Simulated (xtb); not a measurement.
# C2H5AlClN (SMILES C#[C][AlH-]([NH3+])[Cl]) at 4 levels

Wanted: a comparison of 4 runs (GFN-FF, GFN2-xTB, GFN0-xTB, GFN1-xTB) of C2H5AlClN. 

The results are computed with xtb 6.7.1.

4 further runs of the same task are left out: 4 set aside as unsound or not needed.

## Step 1: The structure to begin with

The species is C2H5AlClN (10 atoms), meant as a singlet with charge 0. As SMILES, `C#[C][AlH-]([NH3+])[Cl]`. Geometry: a GFN2-xTB relaxation, a rough one for these elements and not checked as a minimum.

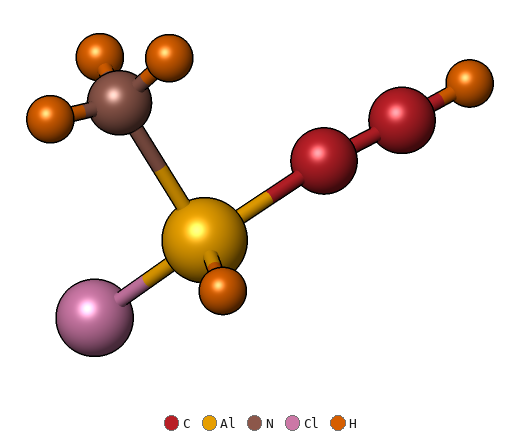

The structure, seen from a chosen angle (carbon red, aluminium amber, nitrogen brown, chlorine pink, hydrogen orange).

## Step 2: Energy and forces at GFN-FF (run 1)

.CHRG

```
0
```

.UHF

```
0
```

coord

```
$coord
     -3.911770872498      2.851029804223      1.375361570764  c
     -1.985459650099      2.048444221833      0.437396008806  c
      1.183989006123      1.079203692513     -1.216851343430  al
      1.366215296321     -2.530399972658      0.362222703568  n
      1.151429024996      0.339262531154     -5.006470319232  cl
     -5.592814541181      3.519047989278      2.218330600437  h
      3.703201800123      2.103321868492     -0.151688316024  h
      2.923028369571     -3.536527955931     -0.147795480207  h
     -0.198005503338     -3.530764291251     -0.143203445724  h
      1.360187069983     -2.342598990392      2.272679123781  h
$end
```

Run with:

```bash
$ xtb coord --gfnff --grad -P 1 | tee out.txt
```

What it wrote:

```text
* xtb version 6.7.1
[...]
         ::                     SUMMARY                     ::
         :::::::::::::::::::::::::::::::::::::::::::::::::::::
         :: total energy              -1.445410419827 Eh    ::
         :: gradient norm              0.085726200350 Eh/a0 ::
         ::.................................................::
         :: bond energy               -1.493327792535 Eh    ::
         :: angle energy               0.002281937418 Eh    ::
         :: torsion energy             0.000001457965 Eh    ::
         :: repulsion energy           0.080148346759 Eh    ::
         :: electrostat energy        -0.030255592789 Eh    ::
         :: dispersion energy         -0.004593247448 Eh    ::
         :: HB energy                 -0.000000162580 Eh    ::
         :: XB energy                  0.000000000000 Eh    ::
         :: bonded atm energy          0.000334633383 Eh    ::
         :: external energy            0.000000000000 Eh    ::
         :: add. restraining           0.000000000000 Eh    ::
         :: total charge              -0.000000000000 e     ::
[...]
molecular dipole:
                 x           y           z       tot (Debye)
 q only:        0.003      -0.157       0.949       2.446
           -------------------------------------------------
          | TOTAL ENERGY               -1.445410419827 Eh   |
          | GRADIENT NORM               0.085726200350 Eh/α |
           -------------------------------------------------
########################################################################
[WARNING] Runtime exception occurred
-1- gfnff_setup: Could not read topology file.
########################################################################
[...]
```

Standard error:

```text
normal termination of xtb
```

Wall time 0.014 s (1 thread of Arm Neoverse V1, shared host).

## Step 3: Energy and gradient at GFN2-xTB (run 2)

start.xyz

```xyz
10
start
C     -2.07002000     1.50870000     0.72781000
C     -1.05066000     1.08399000     0.23146000
Al     0.62654000     0.57109000    -0.64393000
N      0.72297000    -1.33903000     0.19168000
Cl     0.60931000     0.17953000    -2.64931000
H     -2.95959000     1.86220000     1.17389000
H      1.95965000     1.11303000    -0.08027000
H      1.54680000    -1.87145000    -0.07821000
H     -0.10478000    -1.86840000    -0.07578000
H      0.71978000    -1.23965000     1.20265000
```

Run with:

```bash
$ xtb start.xyz --json --gfn2 --grad > start.out
```

What it wrote:

```text
* xtb version 6.7.1
[...]
          :  # basis functions                  37          :
[...]
          :  # electrons                        28          :
[...]
          :  Hamiltonian                  GFN2-xTB          :
[...]
          :  net charge                          0          :
          :  unpaired electrons                  0          :
[...]
   *** convergence criteria satisfied after 15 iterations ***
[...]
         ::                     SUMMARY                     ::
         :::::::::::::::::::::::::::::::::::::::::::::::::::::
         :: total energy             -15.380294216723 Eh    ::
         :: gradient norm              0.000391317102 Eh/a0 ::
         :: HOMO-LUMO gap              5.384935211960 eV    ::
         ::.................................................::
         :: SCC energy               -15.590950860951 Eh    ::
         :: -> isotropic ES            0.052389548620 Eh    ::
         :: -> anisotropic ES          0.009605942652 Eh    ::
         :: -> anisotropic XC          0.007525375782 Eh    ::
         :: -> dispersion             -0.006003637017 Eh    ::
         :: repulsion energy           0.210656644228 Eh    ::
         :: add. restraining           0.000000000000 Eh    ::
         :: total charge               0.000000000000 e     ::
         :::::::::::::::::::::::::::::::::::::::::::::::::::::
[...]
        14        2.0000           -0.3801502             -10.3444 (HOMO)
        15                         -0.1822575              -4.9595 (LUMO)
[...]
     #   Z          covCN         q      C6AA      α(0)
     1   6          1.911    -0.083    33.382     9.331
     2   6          1.821    -0.148    35.382     9.611
     3  13          3.234     0.282    95.315    19.894
     4   7          3.320    -0.300    27.706     7.818
     5  17          0.769    -0.249   106.882    15.814
     6   1          0.928     0.046     2.376     2.410
     7   1          0.882    -0.170     8.842     4.655
     8   1          0.860     0.206     1.074     1.624
     9   1          0.860     0.211     1.052     1.607
    10   1          0.860     0.206     1.076     1.625
[...]
molecular dipole:
                 x           y           z       tot (Debye)
 q only:        0.212      -1.716       1.151
   full:        0.017      -1.827       1.281       5.672
molecular quadrupole (traceless):
[...]
          | TOTAL ENERGY              -15.380294216723 Eh   |
          | GRADIENT NORM               0.000391317102 Eh/α |
          | HOMO-LUMO GAP               5.384935211960 eV   |
           -------------------------------------------------
[...]
```

Standard error:

```text
normal termination of xtb
```

Run time: 0.022 s. Hardware: 1 thread of Arm Neoverse V1, shared host.

Run 3 isn't shown in full; the table further down has it.

## Step 4: Energy and forces at GFN1-xTB (run 4)

.CHRG is that of step 2.

.UHF is that of step 2.

struc.xyz

```xyz
10
C2H5AlClN
C     -2.07002000     1.50870000     0.72781000
C     -1.05066000     1.08399000     0.23146000
Al     0.62654000     0.57109000    -0.64393000
N      0.72297000    -1.33903000     0.19168000
Cl     0.60931000     0.17953000    -2.64931000
H     -2.95959000     1.86220000     1.17389000
H      1.95965000     1.11303000    -0.08027000
H      1.54680000    -1.87145000    -0.07821000
H     -0.10478000    -1.86840000    -0.07578000
H      0.71978000    -1.23965000     1.20265000
```

Run with:

```bash
$ xtb struc.xyz --gfn1 --grad --json > run.log
```

What it wrote:

```text
* xtb version 6.7.1
[...]
          :  # basis functions                  42          :
[...]
          :  # electrons                        28          :
[...]
          :  Hamiltonian                  GFN1-xTB          :
[...]
          :  net charge                          0          :
          :  unpaired electrons                  0          :
[...]
   *** convergence criteria satisfied after 10 iterations ***
[...]
         ::                     SUMMARY                     ::
         :::::::::::::::::::::::::::::::::::::::::::::::::::::
         :: total energy             -15.712769653418 Eh    ::
         :: gradient norm              0.037524743466 Eh/a0 ::
         :: HOMO-LUMO gap              6.307944078361 eV    ::
         ::.................................................::
         :: SCC energy               -15.911107776395 Eh    ::
         :: -> electrostatic           0.022183866897 Eh    ::
         :: repulsion energy           0.201964866777 Eh    ::
         :: dispersion energy         -0.003626743800 Eh    ::
         :: halogen bond corr.         0.000000000000 Eh    ::
         :: add. restraining           0.000000000000 Eh    ::
         :: total charge              -0.000000000000 e     ::
         :::::::::::::::::::::::::::::::::::::::::::::::::::::
[...]
        14        2.0000           -0.4307802             -11.7221 (HOMO)
        15                         -0.1989675              -5.4142 (LUMO)
[...]
     #   Z sym  total        # sym  WBO       # sym  WBO       # sym  WBO
 ---------------------------------------------------------------------------
     1   6      3.988 --     2      2.862     6      0.966     3      0.131
     2   6      3.880 --     1      2.862     3      0.914
     3  13      3.568 --     5      1.211     2      0.914     7      0.866
                             4      0.393     1      0.131
     4   7      3.235 --     8      0.934    10      0.933     9      0.933
                             3      0.393
     5  17      1.307 --     3      1.211
     6   1      0.994 --     1      0.966
     7   1      0.982 --     3      0.866
     8   1      0.952 --     4      0.934
     9   1      0.954 --     4      0.933
    10   1      0.955 --     4      0.933
 ---------------------------------------------------------------------------
[...]
          | TOTAL ENERGY              -15.712769653418 Eh   |
          | GRADIENT NORM               0.037524743466 Eh/α |
          | HOMO-LUMO GAP               6.307944078361 eV   |
           -------------------------------------------------
[...]
```

Standard error:

```text
normal termination of xtb
```

Run time: 0.026 s. Hardware: 1 thread of Arm Neoverse V1, shared host.

## Step 5: The series

```csv
run,level,energy (Eh),dipole moment (D),dispersion energy (kJ/mol),largest force (eV/Å),wall time
1,GFN-FF,-1.445410,2.45,-12.06,3.102,0.014 s
2,GFN2-xTB,-15.380294,5.67,-15.76,0.013,0.022 s
3,GFN0-xTB,-15.559137,6.43,-6.93,0.831,0.022 s
4,GFN1-xTB,-15.712770,6.50,-9.52,1.376,0.026 s
```

## Step 6: Outcome

| quantity | value |
| --- | --- |
| run 4: total energy | -15.71277 Eh |
| run 4: dipole moment | 6.50 D |
| run 4: HOMO energy | -11.72 eV |
| run 4: LUMO energy | -5.41 eV |
| run 4: HOMO–LUMO gap | 6.31 eV |
| run 4: dispersion energy | -9.52 kJ/mol |
| run 4: largest force on an atom | 1.376 eV/Å |

**Reading.** The dipole moment (its size) runs from 2.45 D (GFN-FF) to 6.50 D (GFN1-xTB). Over runs 2, 3, 4 the HOMO–LUMO gap runs from 5.38 eV (GFN2-xTB) to 6.31 eV (GFN1-xTB). Force-field and semi-empirical energies have zeros of their own, so their totals don't compare. All runs together took 0.084 s, the longest 0.026 s.
